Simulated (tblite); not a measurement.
# Run report: C7H16, geometry relaxation

C7H16 (n-heptane), computed with GFN2-xTB geometry optimisation, gas phase (tblite 0.8.0).

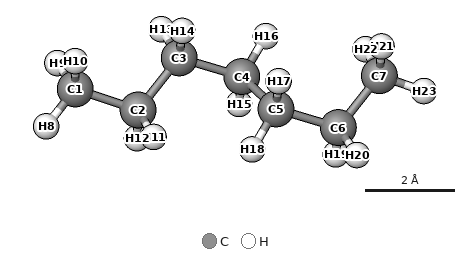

**Figure 1.** The input geometry (ball-and-stick view, seen at a tilt; atoms are numbered from 1 in the order of the input). Bond lengths as drawn: C–C 1.52 to 1.54 Å and C–H 1.08 to 1.11 Å.

**Key numbers**

| quantity | value |
| --- | --- |
| outcome | converged |
| total energy | −630.1153 eV |
| hardware | 1 CPU thread, shared host |
| peak memory | 0.19 GiB |

**Input**
```
{"job": {"xc": "GFN2-xTB", "basis": "xTB", "kind": "relax"}, "charge": 0, "multiplicity": 1}
C      3.551200     0.365500    -0.222500
C      2.142600    -0.227200    -0.319300
C      1.179500     0.489000     0.620700
C     -0.222500    -0.139200     0.649700
C     -0.985200    -0.027500    -0.656600
C     -2.382600    -0.659500    -0.621400
C     -3.343500     0.063400     0.305900
H      4.231700    -0.155600    -0.889700
H      3.945200     0.287600     0.796600
H      3.529400     1.423800    -0.503600
H      1.803200    -0.171800    -1.349800
H      2.192400    -1.297100    -0.041900
H      1.571500     0.489400     1.646600
H      1.088100     1.543400     0.314900
H     -0.136600    -1.193900     0.942800
H     -0.792200     0.349300     1.466500
H     -1.068000     1.033400    -0.944900
H     -0.421100    -0.529800    -1.460000
H     -2.301000    -1.708200    -0.316300
H     -2.791400    -0.643600    -1.625900
H     -3.416400     1.129900     0.063100
H     -3.040500    -0.027600     1.357500
H     -4.338700    -0.366700     0.231300
```

The first line tells a small driver script what to run in tblite; the rest is the geometry in Å.

Launched with:
```bash
OMP_NUM_THREADS=1 python <driver script> task.json out
```

**The program's output**
```
step      E/eV     max force
  0    -630.07911    0.777
  1    -630.10473    0.203
  2    -630.10814    0.145
  3    -630.11158    0.074
  4    -630.11252    0.052
  5    -630.11322    0.054
  6    -630.11354    0.044
  7    -630.11374    0.025
  8    -630.11374    0.025
  9    -630.11380    0.017
 10    -630.11387    0.016
 11    -630.11392    0.016
 12    -630.11400    0.019
 13    -630.11406    0.019
 14    -630.11416    0.021
 15    -630.11427    0.026
 16    -630.11440    0.026
 17    -630.11448    0.018
 18    -630.11453    0.016
 19    -630.11457    0.015
 20    -630.11461    0.016
 21    -630.11465    0.014
 22    -630.11469    0.012
 23    -630.11471    0.011
 24    -630.11474    0.013
 25    -630.11476    0.011
 26    -630.11478    0.009
 27    -630.11480    0.010
 28    -630.11482    0.010
 29    -630.11484    0.013
 30    -630.11487    0.013
 31    -630.11490    0.011
 32    -630.11493    0.011
 33    -630.11495    0.010
 34    -630.11498    0.012
 35    -630.11501    0.014
 36    -630.11505    0.016
 37    -630.11509    0.013
 38    -630.11511    0.012
 39    -630.11513    0.010
 40    -630.11515    0.009
 41    -630.11516    0.009
 42    -630.11517    0.008
 43    -630.11518    0.009
 44    -630.11519    0.008
 45    -630.11520    0.008
 46    -630.11521    0.006
 47    -630.11522    0.007
 48    -630.11523    0.007
 49    -630.11523    0.007
 50    -630.11524    0.005
 51    -630.11525    0.006
 52    -630.11525    0.006
 53    -630.11526    0.007
 54    -630.11527    0.007
 55    -630.11527    0.006
 56    -630.11528    0.007
 57    -630.11529    0.005
 58    -630.11529    0.006
 59    -630.11530    0.006
 60    -630.11530    0.004
 61    -630.11531    0.004
 62    -630.11531    0.004
 63    -630.11531    0.004
```

**Trajectory as extended XYZ (Å, eV, eV/Å), 12 frames, from step=0 to step=63**
```
23
Properties=species:S:1:pos:R:3:forces:R:3 step=0 energy=-630.07911
C     3.5512    0.3655   -0.2225   -0.1080   0.1670   0.0660
C     2.1426   -0.2272   -0.3193    0.4430  -0.3940   0.4600
C     1.1795    0.4890    0.6207   -0.3770   0.2510  -0.0710
C    -0.2225   -0.1392    0.6497   -0.0260   0.0050   0.7770
C    -0.9852   -0.0275   -0.6566    0.0150   0.0800  -0.5660
C    -2.3826   -0.6595   -0.6214    0.2450   0.0440   0.2310
C    -3.3435    0.0634    0.3059   -0.1330   0.2190   0.4760
H     4.2317   -0.1556   -0.8897    0.0230  -0.0010  -0.0320
H     3.9452    0.2876    0.7966   -0.1440   0.0160  -0.2140
H     3.5294    1.4238   -0.5036    0.0470  -0.2130   0.0710
H     1.8032   -0.1718   -1.3498   -0.0840   0.0840  -0.0590
H     2.1924   -1.2971   -0.0419   -0.0610   0.3570  -0.0970
H     1.5715    0.4894    1.6466    0.0530  -0.0940  -0.2350
H     1.0881    1.5434    0.3149    0.0330  -0.2370   0.0330
H    -0.1366   -1.1939    0.9428    0.0380   0.0840  -0.1560
H    -0.7922    0.3493    1.4665    0.1880  -0.1030  -0.4430
H    -1.0680    1.0334   -0.9449   -0.0380  -0.2560   0.1260
H    -0.4211   -0.5298   -1.4600   -0.0890   0.1250   0.2660
H    -2.3010   -1.7082   -0.3163    0.0260   0.0930   0.0040
H    -2.7914   -0.6436   -1.6259   -0.0770   0.0070  -0.2390
H    -3.4164    1.1299    0.0631    0.0850  -0.2690   0.0060
H    -3.0405   -0.0276    1.3575    0.0050   0.0520  -0.3310
H    -4.3387   -0.3667    0.2313   -0.0640  -0.0170  -0.0710
23
Properties=species:S:1:pos:R:3:forces:R:3 step=5 energy=-630.11322
C     3.5486    0.3662   -0.2222    0.0070   0.0110   0.0130
C     2.1490   -0.2302   -0.3067    0.0080  -0.0250  -0.0190
C     1.1694    0.4893    0.6176    0.0080   0.0100   0.0070
C    -0.2235   -0.1420    0.6594   -0.0020  -0.0040   0.0090
C    -0.9847   -0.0274   -0.6598   -0.0070   0.0110  -0.0260
C    -2.3801   -0.6536   -0.6172    0.0060  -0.0170   0.0030
C    -3.3490    0.0640    0.3153    0.0050   0.0120   0.0020
H     4.2310   -0.1538   -0.8908   -0.0120  -0.0080  -0.0050
H     3.9378    0.2893    0.7902    0.0050  -0.0030   0.0280
H     3.5316    1.4174   -0.5008   -0.0030   0.0180  -0.0060
H     1.8020   -0.1653   -1.3378   -0.0290   0.0160  -0.0430
H     2.1898   -1.2882   -0.0396   -0.0040  -0.0190   0.0340
H     1.5786    0.4824    1.6308    0.0220  -0.0130   0.0200
H     1.0867    1.5344    0.3106   -0.0250   0.0050  -0.0310
H    -0.1317   -1.1960    0.9324    0.0040  -0.0180  -0.0150
H    -0.7930    0.3535    1.4481   -0.0150   0.0020  -0.0150
H    -1.0724    1.0256   -0.9369   -0.0080   0.0270   0.0240
H    -0.4174   -0.5269   -1.4475    0.0180  -0.0060   0.0100
H    -2.2960   -1.6990   -0.3133    0.0160  -0.0240   0.0210
H    -2.7930   -0.6416   -1.6291   -0.0030   0.0140  -0.0010
H    -3.4100    1.1201    0.0623    0.0010   0.0090  -0.0070
H    -3.0345   -0.0236    1.3522   -0.0010  -0.0030  -0.0080
H    -4.3439   -0.3674    0.2264    0.0080   0.0040   0.0060
23
Properties=species:S:1:pos:R:3:forces:R:3 step=11 energy=-630.11392
C     3.5483    0.3667   -0.2212   -0.0110  -0.0020  -0.0020
C     2.1488   -0.2311   -0.3079   -0.0120  -0.0030   0.0000
C     1.1695    0.4891    0.6176    0.0080   0.0010  -0.0100
C    -0.2233   -0.1427    0.6593   -0.0010  -0.0050  -0.0060
C    -0.9841   -0.0264   -0.6603   -0.0110  -0.0030  -0.0040
C    -2.3790   -0.6546   -0.6167    0.0020  -0.0070  -0.0030
C    -3.3480    0.0648    0.3151    0.0110  -0.0060  -0.0080
H     4.2294   -0.1540   -0.8904    0.0030  -0.0040  -0.0020
H     3.9372    0.2892    0.7918   -0.0030  -0.0010   0.0090
H     3.5313    1.4179   -0.5005   -0.0030   0.0070   0.0010
H     1.7997   -0.1643   -1.3398    0.0010  -0.0050   0.0050
H     2.1890   -1.2888   -0.0364   -0.0020   0.0020   0.0000
H     1.5812    0.4814    1.6303    0.0040   0.0050  -0.0010
H     1.0836    1.5332    0.3069   -0.0080   0.0000  -0.0070
H    -0.1314   -1.1974    0.9297    0.0000  -0.0120  -0.0030
H    -0.7951    0.3530    1.4457   -0.0070  -0.0030   0.0070
H    -1.0737    1.0279   -0.9333   -0.0010   0.0050   0.0080
H    -0.4151   -0.5263   -1.4465    0.0050   0.0120  -0.0030
H    -2.2936   -1.7005   -0.3109    0.0070   0.0130   0.0010
H    -2.7932   -0.6409   -1.6286    0.0080  -0.0060   0.0120
H    -3.4092    1.1207    0.0612    0.0060   0.0070  -0.0050
H    -3.0341   -0.0235    1.3515    0.0060   0.0050   0.0110
H    -4.3428   -0.3665    0.2271   -0.0020   0.0010   0.0000
23
Properties=species:S:1:pos:R:3:forces:R:3 step=17 energy=-630.11448
C     3.5442    0.3664   -0.2200    0.0030  -0.0030   0.0030
C     2.1454   -0.2326   -0.3089    0.0060  -0.0020   0.0000
C     1.1664    0.4891    0.6147   -0.0010  -0.0020   0.0030
C    -0.2240   -0.1471    0.6588    0.0090   0.0030   0.0040
C    -0.9833   -0.0236   -0.6605    0.0060   0.0080   0.0090
C    -2.3748   -0.6560   -0.6152   -0.0020   0.0000  -0.0030
C    -3.3426    0.0665    0.3151   -0.0070   0.0020   0.0000
H     4.2268   -0.1549   -0.8876    0.0000   0.0090   0.0010
H     3.9306    0.2881    0.7943   -0.0030   0.0000  -0.0030
H     3.5274    1.4185   -0.4976   -0.0020  -0.0120  -0.0030
H     1.7978   -0.1696   -1.3412    0.0010   0.0030  -0.0020
H     2.1860   -1.2892   -0.0344    0.0000  -0.0040   0.0020
H     1.5831    0.4872    1.6256   -0.0150   0.0080   0.0010
H     1.0746    1.5313    0.2984    0.0030  -0.0040   0.0030
H    -0.1316   -1.2035    0.9236    0.0100   0.0080  -0.0050
H    -0.7980    0.3441    1.4470    0.0120  -0.0100   0.0000
H    -1.0765    1.0329   -0.9235   -0.0050   0.0050  -0.0010
H    -0.4110   -0.5134   -1.4508   -0.0120   0.0030   0.0030
H    -2.2851   -1.6996   -0.3057    0.0000  -0.0090   0.0090
H    -2.7898   -0.6475   -1.6257   -0.0090  -0.0030  -0.0150
H    -3.4024    1.1218    0.0566    0.0040  -0.0030   0.0040
H    -3.0300   -0.0185    1.3527    0.0050   0.0060  -0.0120
H    -4.3381   -0.3635    0.2281   -0.0030   0.0000   0.0010
23
Properties=species:S:1:pos:R:3:forces:R:3 step=22 energy=-630.11469
C     3.5432    0.3653   -0.2192    0.0050   0.0020  -0.0010
C     2.1451   -0.2340   -0.3088    0.0010   0.0020   0.0040
C     1.1661    0.4891    0.6137   -0.0040   0.0040   0.0020
C    -0.2230   -0.1482    0.6583   -0.0060  -0.0020  -0.0020
C    -0.9841   -0.0213   -0.6596   -0.0040  -0.0030  -0.0040
C    -2.3744   -0.6570   -0.6156   -0.0030   0.0030   0.0040
C    -3.3419    0.0668    0.3139   -0.0020   0.0040   0.0020
H     4.2271   -0.1536   -0.8869    0.0050  -0.0060   0.0020
H     3.9280    0.2876    0.7955    0.0050   0.0000   0.0000
H     3.5253    1.4168   -0.4976   -0.0020   0.0050   0.0010
H     1.7979   -0.1708   -1.3414    0.0010  -0.0020   0.0030
H     2.1850   -1.2906   -0.0336    0.0000  -0.0010  -0.0010
H     1.5801    0.4913    1.6254    0.0030  -0.0030   0.0020
H     1.0726    1.5303    0.2958    0.0070   0.0060  -0.0060
H    -0.1280   -1.2049    0.9201    0.0050  -0.0040  -0.0070
H    -0.7960    0.3391    1.4492    0.0030  -0.0010   0.0070
H    -1.0790    1.0359   -0.9199   -0.0070  -0.0020   0.0050
H    -0.4124   -0.5079   -1.4517    0.0010   0.0000  -0.0050
H    -2.2824   -1.6998   -0.3023   -0.0040   0.0040  -0.0050
H    -2.7898   -0.6510   -1.6266    0.0040  -0.0060   0.0070
H    -3.3994    1.1220    0.0554   -0.0080   0.0010  -0.0090
H    -3.0268   -0.0154    1.3508   -0.0010  -0.0060   0.0000
H    -4.3378   -0.3625    0.2288    0.0000   0.0030   0.0030
23
Properties=species:S:1:pos:R:3:forces:R:3 step=28 energy=-630.11482
C     3.5438    0.3649   -0.2186   -0.0020  -0.0010   0.0010
C     2.1457   -0.2345   -0.3077   -0.0010  -0.0020  -0.0030
C     1.1659    0.4902    0.6130    0.0070  -0.0010  -0.0040
C    -0.2223   -0.1492    0.6576    0.0010  -0.0020  -0.0070
C    -0.9854   -0.0201   -0.6591   -0.0090  -0.0010  -0.0030
C    -2.3750   -0.6573   -0.6150   -0.0010  -0.0060  -0.0020
C    -3.3424    0.0681    0.3134    0.0010  -0.0060  -0.0060
H     4.2284   -0.1543   -0.8854   -0.0010   0.0000  -0.0020
H     3.9287    0.2878    0.7960    0.0050   0.0030   0.0050
H     3.5239    1.4164   -0.4971    0.0070   0.0020  -0.0010
H     1.7985   -0.1723   -1.3402    0.0020   0.0000  -0.0020
H     2.1846   -1.2912   -0.0325    0.0040   0.0020   0.0060
H     1.5787    0.4937    1.6252    0.0060   0.0010   0.0010
H     1.0737    1.5308    0.2923   -0.0020  -0.0010   0.0020
H    -0.1237   -1.2068    0.9146    0.0000  -0.0030  -0.0010
H    -0.7938    0.3340    1.4521   -0.0040  -0.0040  -0.0030
H    -1.0835    1.0374   -0.9161    0.0010   0.0030   0.0010
H    -0.4140   -0.5036   -1.4537   -0.0010   0.0040   0.0020
H    -2.2825   -1.6996   -0.3007   -0.0030   0.0020   0.0040
H    -2.7897   -0.6549   -1.6263    0.0000   0.0050   0.0050
H    -3.4006    1.1226    0.0519   -0.0030  -0.0010   0.0030
H    -3.0254   -0.0145    1.3496   -0.0050   0.0090   0.0020
H    -4.3385   -0.3608    0.2305   -0.0030  -0.0030   0.0000
23
Properties=species:S:1:pos:R:3:forces:R:3 step=34 energy=-630.11498
C     3.5460    0.3648   -0.2170    0.0000   0.0000  -0.0030
C     2.1478   -0.2351   -0.3066    0.0040   0.0020   0.0020
C     1.1666    0.4908    0.6113    0.0010  -0.0010  -0.0010
C    -0.2207   -0.1518    0.6547    0.0070   0.0010   0.0070
C    -0.9885   -0.0182   -0.6590    0.0100   0.0020   0.0060
C    -2.3768   -0.6585   -0.6135    0.0030   0.0050   0.0000
C    -3.3450    0.0686    0.3124   -0.0020   0.0050   0.0040
H     4.2299   -0.1555   -0.8837    0.0030   0.0020   0.0030
H     3.9317    0.2895    0.7978   -0.0050  -0.0030  -0.0060
H     3.5268    1.4162   -0.4967    0.0030  -0.0030  -0.0020
H     1.8013   -0.1754   -1.3397    0.0080  -0.0050   0.0040
H     2.1868   -1.2909   -0.0274    0.0050   0.0030  -0.0040
H     1.5804    0.4969    1.6234   -0.0110  -0.0020  -0.0030
H     1.0742    1.5309    0.2886   -0.0080  -0.0040   0.0020
H    -0.1181   -1.2107    0.9055   -0.0030   0.0010   0.0000
H    -0.7926    0.3245    1.4530    0.0000   0.0000   0.0020
H    -1.0902    1.0405   -0.9103    0.0010  -0.0010   0.0010
H    -0.4167   -0.4955   -1.4568   -0.0070  -0.0010  -0.0050
H    -2.2841   -1.6999   -0.2965    0.0040   0.0020  -0.0010
H    -2.7905   -0.6575   -1.6249   -0.0070  -0.0020  -0.0020
H    -3.4045    1.1221    0.0478   -0.0050   0.0040  -0.0060
H    -3.0275   -0.0077    1.3489   -0.0030  -0.0010   0.0050
H    -4.3410   -0.3613    0.2324    0.0010  -0.0060  -0.0020
23
Properties=species:S:1:pos:R:3:forces:R:3 step=40 energy=-630.11515
C     3.5494    0.3652   -0.2163    0.0040   0.0020   0.0020
C     2.1517   -0.2353   -0.3054    0.0000  -0.0010  -0.0010
C     1.1673    0.4907    0.6091   -0.0080  -0.0020   0.0030
C    -0.2185   -0.1552    0.6525   -0.0060  -0.0040  -0.0020
C    -0.9907   -0.0156   -0.6581   -0.0010   0.0020  -0.0030
C    -2.3783   -0.6575   -0.6112   -0.0020   0.0030   0.0030
C    -3.3485    0.0703    0.3122   -0.0040   0.0010   0.0020
H     4.2338   -0.1563   -0.8816    0.0030  -0.0010   0.0010
H     3.9336    0.2902    0.7988    0.0030   0.0040   0.0020
H     3.5319    1.4159   -0.4979   -0.0030   0.0010   0.0000
H     1.8077   -0.1806   -1.3393   -0.0060   0.0010  -0.0050
H     2.1924   -1.2899   -0.0229    0.0020  -0.0040   0.0000
H     1.5784    0.4997    1.6221    0.0000  -0.0010   0.0000
H     1.0707    1.5298    0.2852    0.0030  -0.0010  -0.0040
H    -0.1133   -1.2152    0.8967   -0.0020  -0.0020   0.0010
H    -0.7904    0.3147    1.4548    0.0060   0.0000  -0.0010
H    -1.0954    1.0440   -0.9036    0.0050   0.0040   0.0010
H    -0.4223   -0.4876   -1.4616    0.0030  -0.0020   0.0010
H    -2.2840   -1.6981   -0.2922    0.0030   0.0000   0.0030
H    -2.7934   -0.6599   -1.6222    0.0020   0.0020   0.0000
H    -3.4124    1.1224    0.0416   -0.0050  -0.0040   0.0020
H    -3.0319    0.0001    1.3497    0.0020   0.0020  -0.0060
H    -4.3425   -0.3647    0.2335    0.0000   0.0000   0.0000
23
Properties=species:S:1:pos:R:3:forces:R:3 step=45 energy=-630.11520
C     3.5508    0.3656   -0.2158   -0.0040  -0.0010   0.0000
C     2.1531   -0.2358   -0.3053    0.0000  -0.0030   0.0000
C     1.1669    0.4898    0.6081    0.0080  -0.0010  -0.0020
C    -0.2184   -0.1570    0.6514    0.0030   0.0020   0.0010
C    -0.9915   -0.0143   -0.6581   -0.0010  -0.0010   0.0020
C    -2.3791   -0.6565   -0.6104    0.0010   0.0000  -0.0030
C    -3.3506    0.0709    0.3122    0.0020  -0.0010  -0.0040
H     4.2359   -0.1567   -0.8800   -0.0010   0.0020   0.0010
H     3.9350    0.2918    0.7995   -0.0030   0.0030   0.0010
H     3.5328    1.4161   -0.4983   -0.0010   0.0000  -0.0010
H     1.8086   -0.1820   -1.3394    0.0030   0.0000   0.0030
H     2.1950   -1.2903   -0.0220   -0.0010  -0.0010  -0.0020
H     1.5771    0.5000    1.6213    0.0040  -0.0010   0.0010
H     1.0703    1.5286    0.2830    0.0000  -0.0030  -0.0020
H    -0.1126   -1.2174    0.8940   -0.0020   0.0000  -0.0020
H    -0.7884    0.3119    1.4554   -0.0040   0.0000   0.0020
H    -1.0951    1.0461   -0.9012    0.0010  -0.0030  -0.0010
H    -0.4238   -0.4857   -1.4626   -0.0010   0.0020   0.0020
H    -2.2831   -1.6967   -0.2900   -0.0020   0.0050  -0.0020
H    -2.7940   -0.6602   -1.6215    0.0010  -0.0010   0.0010
H    -3.4174    1.1221    0.0399   -0.0020   0.0030   0.0000
H    -3.0327    0.0032    1.3492    0.0000   0.0010   0.0010
H    -4.3435   -0.3664    0.2342    0.0000  -0.0030   0.0040
23
Properties=species:S:1:pos:R:3:forces:R:3 step=51 energy=-630.11525
C     3.5510    0.3660   -0.2152   -0.0010   0.0000   0.0000
C     2.1543   -0.2375   -0.3051   -0.0010   0.0000  -0.0010
C     1.1678    0.4884    0.6076   -0.0010  -0.0010  -0.0010
C    -0.2178   -0.1581    0.6511    0.0000  -0.0010   0.0010
C    -0.9919   -0.0130   -0.6576    0.0010   0.0020  -0.0010
C    -2.3794   -0.6551   -0.6102    0.0010  -0.0010   0.0000
C    -3.3520    0.0716    0.3117    0.0000   0.0000   0.0020
H     4.2373   -0.1560   -0.8782    0.0010   0.0000   0.0020
H     3.9342    0.2946    0.8006   -0.0010   0.0000   0.0000
H     3.5320    1.4161   -0.4992   -0.0040  -0.0010  -0.0010
H     1.8102   -0.1835   -1.3392    0.0000  -0.0020  -0.0010
H     2.1966   -1.2920   -0.0221    0.0010   0.0020   0.0000
H     1.5782    0.5001    1.6209   -0.0010   0.0000  -0.0030
H     1.0705    1.5264    0.2802    0.0030   0.0000   0.0050
H    -0.1127   -1.2191    0.8910    0.0010  -0.0010   0.0030
H    -0.7876    0.3092    1.4562    0.0010   0.0000   0.0010
H    -1.0948    1.0477   -0.8992   -0.0030   0.0040   0.0000
H    -0.4247   -0.4832   -1.4630    0.0010  -0.0010  -0.0010
H    -2.2829   -1.6946   -0.2884   -0.0010  -0.0040  -0.0010
H    -2.7937   -0.6609   -1.6214    0.0000   0.0030  -0.0010
H    -3.4226    1.1223    0.0381   -0.0020   0.0000  -0.0030
H    -3.0330    0.0067    1.3485    0.0030   0.0020   0.0030
H    -4.3437   -0.3692    0.2366    0.0000  -0.0010  -0.0010
23
Properties=species:S:1:pos:R:3:forces:R:3 step=57 energy=-630.11529
C     3.5504    0.3664   -0.2150    0.0030   0.0020   0.0000
C     2.1549   -0.2390   -0.3056    0.0000   0.0000   0.0010
C     1.1685    0.4868    0.6069   -0.0040   0.0010   0.0030
C    -0.2174   -0.1588    0.6511   -0.0010   0.0000   0.0010
C    -0.9920   -0.0119   -0.6572    0.0010  -0.0010   0.0020
C    -2.3794   -0.6542   -0.6100   -0.0020   0.0020   0.0010
C    -3.3526    0.0721    0.3117   -0.0020   0.0010   0.0010
H     4.2392   -0.1551   -0.8758    0.0010  -0.0010  -0.0010
H     3.9323    0.2974    0.8016   -0.0010   0.0010   0.0000
H     3.5291    1.4159   -0.5008    0.0020   0.0020  -0.0010
H     1.8116   -0.1860   -1.3400   -0.0030  -0.0010  -0.0020
H     2.1985   -1.2932   -0.0223   -0.0010  -0.0030   0.0030
H     1.5794    0.4989    1.6199    0.0000  -0.0050   0.0020
H     1.0721    1.5251    0.2804   -0.0010   0.0020  -0.0020
H    -0.1126   -1.2202    0.8903    0.0000   0.0020  -0.0010
H    -0.7867    0.3078    1.4572    0.0030   0.0010  -0.0030
H    -1.0955    1.0491   -0.8979    0.0010  -0.0030   0.0030
H    -0.4249   -0.4814   -1.4632   -0.0010   0.0020   0.0000
H    -2.2836   -1.6940   -0.2884    0.0020  -0.0010  -0.0020
H    -2.7935   -0.6593   -1.6213   -0.0020   0.0000  -0.0020
H    -3.4276    1.1218    0.0351    0.0030  -0.0030  -0.0010
H    -3.0317    0.0111    1.3484    0.0000   0.0020  -0.0050
H    -4.3429   -0.3722    0.2386    0.0020  -0.0010   0.0030
23
Properties=species:S:1:pos:R:3:forces:R:3 step=63 energy=-630.11531
C     3.5505    0.3671   -0.2151   -0.0020   0.0000   0.0000
C     2.1555   -0.2401   -0.3058    0.0000   0.0000   0.0000
C     1.1688    0.4858    0.6068    0.0020  -0.0020  -0.0010
C    -0.2170   -0.1595    0.6509    0.0000   0.0000  -0.0010
C    -0.9925   -0.0113   -0.6567   -0.0010   0.0000  -0.0010
C    -2.3799   -0.6539   -0.6101    0.0010   0.0000  -0.0010
C    -3.3533    0.0725    0.3114    0.0020  -0.0020  -0.0020
H     4.2407   -0.1547   -0.8742   -0.0020   0.0000   0.0000
H     3.9308    0.3002    0.8022    0.0010   0.0010  -0.0010
H     3.5282    1.4163   -0.5023    0.0010  -0.0010  -0.0020
H     1.8117   -0.1886   -1.3402    0.0000   0.0010   0.0020
H     2.1997   -1.2941   -0.0212    0.0010   0.0020   0.0000
H     1.5797    0.4963    1.6198   -0.0010   0.0020   0.0010
H     1.0728    1.5244    0.2804    0.0000  -0.0020   0.0030
H    -0.1120   -1.2210    0.8891   -0.0020  -0.0010   0.0010
H    -0.7851    0.3070    1.4577   -0.0020   0.0000   0.0010
H    -1.0963    1.0499   -0.8955    0.0000   0.0010   0.0000
H    -0.4256   -0.4794   -1.4636    0.0000   0.0010   0.0000
H    -2.2837   -1.6939   -0.2891   -0.0010   0.0030  -0.0020
H    -2.7941   -0.6581   -1.6215    0.0020  -0.0020   0.0020
H    -3.4307    1.1211    0.0317   -0.0010  -0.0010  -0.0010
H    -3.0304    0.0155    1.3476    0.0020   0.0000   0.0000
H    -4.3425   -0.3747    0.2415    0.0000   0.0020   0.0010
```

Run time: the GFN2-xTB geometry optimisation behind this (23 atoms in its input) took 0.31 s (wall time) on one thread of Arm Neoverse V2. The machine was shared, so the time is rough.
